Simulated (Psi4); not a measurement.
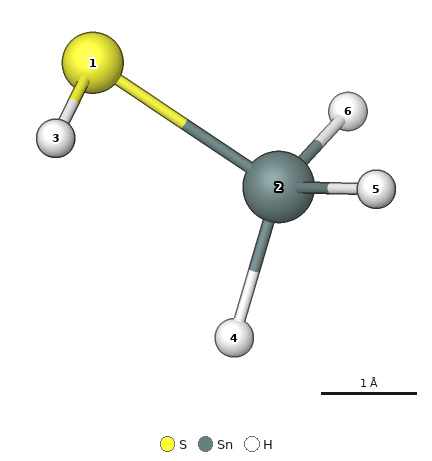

*The input geometry (ball-and-stick view, seen at a tilt; atoms are numbered from 1 in the order of the input). Sticks mark near contacts.*

Bond lengths as drawn: H–S 1.34 Å, H–Sn 1.70 to 1.71 Å and S–Sn 2.41 Å.

# Polarizability calculation, with input and output: SnH₄S

The run: polarizability calculation of SnH₄S, SMILES [SH][SnH3]. Method and program: B3LYP/def2-SVP, RKS, core potentials def2 (Psi4 1.11).

The geometry comes from this level: PBE0-D4/def2-TZVP.

### Log
```
=> Loading Basis Set <=

    Name: DEF2-SVP
    Role: ORBITAL
    Keyword: BASIS

    !!!  WARNING: ECP capability is in beta. Please check occupations closely.  !!!

         ---------------------------------------------------------
                                   SCF
                              RKS Reference
                        1 Threads,   1525 MiB Core
         ---------------------------------------------------------

  ==> Geometry <==

    Molecular point group: c1
    Full point group: C1

    Geometry (in Angstrom), charge = 0, multiplicity = 1:

       Center              X                  Y                   Z               Mass
    ------------   -----------------  -----------------  -----------------  -----------------
         S            1.066538716056    -1.072985999143     1.159664774776    31.972071174400
         SN          -0.279761283944     0.288514000857    -0.296435225224   119.902201630000
         H            1.168838716056    -2.079785999143     0.276464774776     1.007825032230
         H           -1.718361283944    -0.542785999143    -0.681535225224     1.007825032230
         H            0.595538716056     0.639014000857    -1.717735225224     1.007825032230
         H           -0.597161283944     1.697914000857     0.601064774776     1.007825032230

  Running in c1 symmetry.

  Rotational constants: A =      1.73878  B =      0.10720  C =      0.10598 [cm^-1]
  Rotational constants: A =  52127.34983  B =   3213.86869  C =   3177.30916 [MHz]
  Nuclear repulsion =  116.934173763172183

  Charge       = 0
  Multiplicity = 1
  Electrons    = 42
  Nalpha       = 21
  Nbeta        = 21

  ==> Algorithm <==

  SCF Algorithm Type is PK.
  DIIS enabled.
  MOM disabled.
  Fractional occupation disabled.
  Guess Type is SAD.
  Energy threshold   = 1.00e-06
  Density threshold  = 1.00e-06
  Integral threshold = 1.00e-12

  ==> Primary Basis <==

  Basis Set: DEF2-SVP
    Blend: DEF2-SVP
    Number of shells: 30
    Number of basis functions: 64
    Number of Cartesian functions: 67
    Spherical Harmonics?: true
    Max angular momentum: 2

  Core potential: DEF2-SVP
    Number of shells: 4
    Number of ECP primitives: 18
    Number of ECP core electrons: 28
    Max angular momentum: 3

  ==> DFT Potential <==

   => LibXC <=

    Version 7.1.2

   => Composite Functional: B3LYP <=

    B3LYP Hyb-GGA Exchange-Correlation Functional

    Deriv               =              1
    GGA                 =           TRUE
    Meta                =          FALSE

    Exchange Hybrid     =           TRUE
    MP2 Hybrid          =          FALSE

   => Exchange Functionals <=

    0.0800   Slater exchange
    0.7200         Becke 88

   => Exact (HF) Exchange <=

    0.2000               HF

   => Correlation Functionals <=

    0.1900   Vosko, Wilk & Nusair (VWN5_RPA)
    0.8100   Lee, Yang & Parr

   => LibXC Density Thresholds  <==

    XC_HYB_GGA_XC_B3LYP:  1.00E-15

   => Molecular Quadrature <=

    Radial Scheme          =       TREUTLER
    Pruning Scheme         =           NONE
    Nuclear Scheme         =       TREUTLER

    Blocking Scheme        =         OCTREE
    BS radius alpha        =              1
    Pruning alpha          =              1
    Radial Points          =             99
    Spherical Points       =            590
    Total Points           =         332757
    Total Blocks           =           2427
    Max Points             =            256
    Max Functions          =             64
    Weights Tolerance      =       1.00E-15

  ==> Integral Setup <==

  Using in-core PK algorithm.
   Calculation information:
      Number of atoms:                   6
      Number of AO shells:              30
      Number of primitives:             61
      Number of atomic orbitals:        67
      Number of basis functions:        64

      Integral cutoff                 1.00e-12
      Number of threads:                 1

  Performing in-core PK
  Using 4328480 doubles for integral storage.
  We computed 104418 shell quartets total.
  Whereas there are 108345 unique shell quartets.

  ==> DiskJK: Disk-Based J/K Matrices <==

    J tasked:                  Yes
    K tasked:                  Yes
    wK tasked:                  No
    Memory [MiB]:              627
    Schwarz Cutoff:          1E-12

  Cached 100.0% of DFT collocation blocks in 0.505 [GiB].

  Minimum eigenvalue in the overlap matrix is 1.7105160688E-02.
  Reciprocal condition number of the overlap matrix is 4.2526668926E-03.
    Using symmetric orthogonalization.

  ==> Pre-Iterations <==

  SCF Guess: Superposition of Atomic Densities via on-the-fly atomic UHF (no occupation information).

   -------------------------
    Irrep   Nso     Nmo
   -------------------------
     A         64      64
   -------------------------
    Total      64      64
   -------------------------

  ==> Iterations <==

                        Total Energy        Delta E     RMS |[F,P]|

   @RKS iter SAD:  -613.49954990033393   -6.13500e+02   0.00000e+00
   @RKS iter   1:  -614.77554895722869   -1.27600e+00   5.45435e-03 DIIS/ADIIS
   @RKS iter   2:  -614.80672087517826   -3.11719e-02   4.50057e-03 DIIS/ADIIS
   @RKS iter   3:  -614.85094576154165   -4.42249e-02   4.48704e-04 DIIS/ADIIS
   @RKS iter   4:  -614.85157151997851   -6.25758e-04   1.50848e-04 DIIS/ADIIS
   @RKS iter   5:  -614.85163000351395   -5.84835e-05   3.00078e-05 DIIS
   @RKS iter   6:  -614.85163227384146   -2.27033e-06   6.73876e-06 DIIS
   @RKS iter   7:  -614.85163241459145   -1.40750e-07   1.32170e-06 DIIS
   @RKS iter   8:  -614.85163242057820   -5.98675e-09   1.44364e-07 DIIS
  Energy and wave function converged.

  ==> Post-Iterations <==

   Electrons on quadrature grid:
      Ntotal   =   41.9999994450 ; deviation = -5.550e-07

    Orbital Energies [Eh]
    ---------------------

    Doubly Occupied:

       1A    -88.834383     2A     -7.929800     3A     -5.898102
       4A     -5.895640     5A     -5.889206     6A     -5.114865
       7A     -3.457768     8A     -3.454671     9A     -3.454147
      10A     -1.042186    11A     -1.039926    12A     -1.039302
      13A     -1.035090    14A     -1.035081    15A     -0.715104
      16A     -0.521153    17A     -0.401363    18A     -0.341246
      19A     -0.335641    20A     -0.309008    21A     -0.250126

    Virtual:

      22A     -0.018746    23A      0.011751    24A      0.033508
      25A      0.043112    26A      0.043815    27A      0.176248
      28A      0.199089    29A      0.202299    30A      0.226876
      31A      0.286439    32A      0.307076    33A      0.373046
      34A      0.427625    35A      0.430905    36A      0.479190
      37A      0.492180    38A      0.614577    39A      0.625315
      40A      0.669970    41A      0.690027    42A      0.748842
      43A      0.758935    44A      0.773502    45A      0.808341
      46A      0.810967    47A      1.035240    48A      1.081859
      49A      1.357754    50A      1.468665    51A      1.472274
      52A      1.535830    53A      1.561364    54A      1.582357
      55A      1.635326    56A      1.651357    57A      1.755323
      58A      1.911442    59A      1.917478    60A      2.195586
      61A     14.823928    62A     14.853846    63A     14.984443
      64A     51.655409

    Final Occupation by Irrep:
              A
    DOCC [    21 ]
    NA   [    21 ]
    NB   [    21 ]

  @RKS Final Energy:  -614.85163242057820

   => Energetics <=

    Nuclear Repulsion Energy =            116.9341737631721827
    One-Electron Energy =               -1161.6540436763689286
    Two-Electron Energy =                 466.4717763403626805
    DFT Exchange-Correlation Energy =     -36.6035388477440620
    Empirical Dispersion Energy =           0.0000000000000000
    VV10 Nonlocal Energy =                  0.0000000000000000
    Total Energy =                       -614.8516324205781984

Computation Completed

Properties will be evaluated at   0.000000,   0.000000,   0.000000 [a0]

Properties computed using the B3LYP density matrix

 Multipole Moments:

 ------------------------------------------------------------------------------------
     Multipole            Electronic (a.u.)      Nuclear  (a.u.)        Total (a.u.)
 ------------------------------------------------------------------------------------

 L = 1.  Multiply by 2.5417464519 to convert [e a0] to [Debye]
 Dipole X            :        -19.8360292           19.5751553           -0.2608739
 Dipole Y            :         21.0340892          -20.9875099            0.0465792
 Dipole Z            :        -20.3840171           19.8635170           -0.5205000
 Magnitude           :                                                    0.5840763

 ------------------------------------------------------------------------------------

         ---------------------------------------------------------
                       CPSCF Linear Response Solver
         ---------------------------------------------------------

   ==> Requested Responses <==

    Dipole polarizabilities

   ==> Coupled-Perturbed RKS Solver <==

    Maxiter             =         100
    Convergence         =   1.000E-06
    Number of equations =           3
   -----------------------------------------------------
     Iter   Residual RMS      Max RMS  Remain  Time [s]
   -----------------------------------------------------
    Guess      2.711e+00    2.788e+00       3         1
        1      8.140e-01    8.983e-01       3         2
        2      2.305e-01    2.421e-01       3         3
        3      4.777e-02    5.005e-02       3         4
        4      1.079e-02    1.205e-02       3         5
        5      2.374e-03    3.015e-03       3         6
        6      4.286e-04    4.958e-04       3         7
        7      1.061e-04    1.188e-04       3         8
        8      1.900e-05    1.964e-05       3         9
        9      4.439e-06    4.978e-06       3        10
       10      7.579e-07    8.203e-07       0        11
   -----------------------------------------------------

    Solver has converged.

   ==> Response Properties <==

    => Dipole polarizabilities <=

              X          Y          Z
    ----- ---------- ---------- ----------
      X     49.16866   -6.90723    5.94766
      Y     -6.90723   52.73989   -4.45714
      Z      5.94766   -4.45714   51.16103

	total time  =         15 seconds =       0.25 minutes
```

### Standard output
```
E = -614.851632421
CURRENT ENERGY                                   -614.8516324206
CURRENT REFERENCE ENERGY                         -614.8516324206
DD SOLVATION ENERGY                                 0.0000000000
DFT FUNCTIONAL TOTAL ENERGY                      -614.8516324206
DFT TOTAL ENERGY                                 -614.8516324206
DFT VV10 ENERGY                                     0.0000000000
DFT XC ENERGY                                     -36.6035388477
DIPOLE POLARIZABILITY XX                           49.1686580163
DIPOLE POLARIZABILITY XY                           -6.9072323176
DIPOLE POLARIZABILITY XZ                            5.9476581860
DIPOLE POLARIZABILITY YX                           -6.9072304287
DIPOLE POLARIZABILITY YY                           52.7398854166
DIPOLE POLARIZABILITY YZ                           -4.4571386909
DIPOLE POLARIZABILITY ZX                            5.9476612596
DIPOLE POLARIZABILITY ZY                           -4.4571379211
DIPOLE POLARIZABILITY ZZ                           51.1610272702
GRID ELECTRONS ALPHA                               20.9999997225
GRID ELECTRONS BETA                                20.9999997225
GRID ELECTRONS TOTAL                               41.9999994450
NUCLEAR REPULSION ENERGY                          116.9341737632
ONE-ELECTRON ENERGY                             -1161.6540436764
PCM POLARIZATION ENERGY                             0.0000000000
PE ENERGY                                           0.0000000000
SCF ITERATION ENERGY                             -614.8516324206
SCF ITERATIONS                                      8.0000000000
SCF TOTAL ENERGY                                 -614.8516324206
TWO-ELECTRON ENERGY                               466.4717763404
XC GRID RADIAL POINTS                              99.0000000000
XC GRID SPHERICAL POINTS                          590.0000000000
XC GRID TOTAL POINTS                           332757.0000000000
```

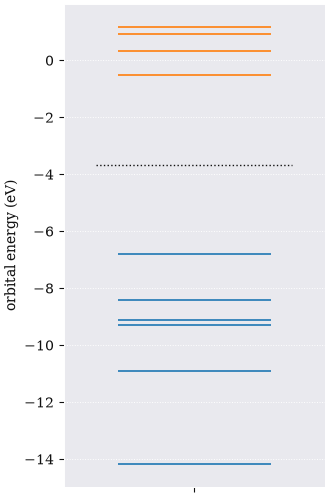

*Orbital energies near the frontier; the dotted line parts filled from empty levels, and levels within 0.02 eV of each other stand side by side.*

Highest filled −6.81 eV, lowest empty −0.51 eV, 6.30 eV apart.

This output came from the following input.

### Input (h4ssn.py)
```python
import psi4

psi4.set_memory(1600000000)
psi4.set_num_threads(1)
psi4.core.set_output_file('h4ssn.out', False)

m = psi4.geometry("""
S      1.034300    -0.905300     1.261700
Sn    -0.312000     0.456200    -0.194400
H      1.136600    -1.912100     0.378500
H     -1.750600    -0.375100    -0.579500
H      0.563300     0.806700    -1.615700
H     -0.629400     1.865600     0.703100
symmetry c1
""")

options = {'basis': 'def2-SVP', 'puream': True, 'scf_type': 'pk', 'dft_radial_points': 99, 'dft_spherical_points': 590}
psi4.set_options(options)

result, w = psi4.properties("b3lyp", properties=['dipole_polarizabilities'], molecule=m, return_wfn=True)
print('E =', round(result, 9))
for k, v in sorted(psi4.core.scalar_variables().items()):
    print(f'{k:45s} {v:18.10f}')
```

Run as:
```bash
python h4ssn.py
```

### Results in brief

| quantity | value |
| --- | --- |
| outcome | converged |
| total energy | −614.851632 hartree |
| basis functions | 64 |
| HOMO | −6.81 eV |
| LUMO | −0.51 eV |
| dipole moment | 1.48 D |
| hardware | 1 thread of AMD EPYC (Zen 5), 16 GiB of memory available, shared host |
| wall time | 15 s |
| peak memory | 0.78 GiB |
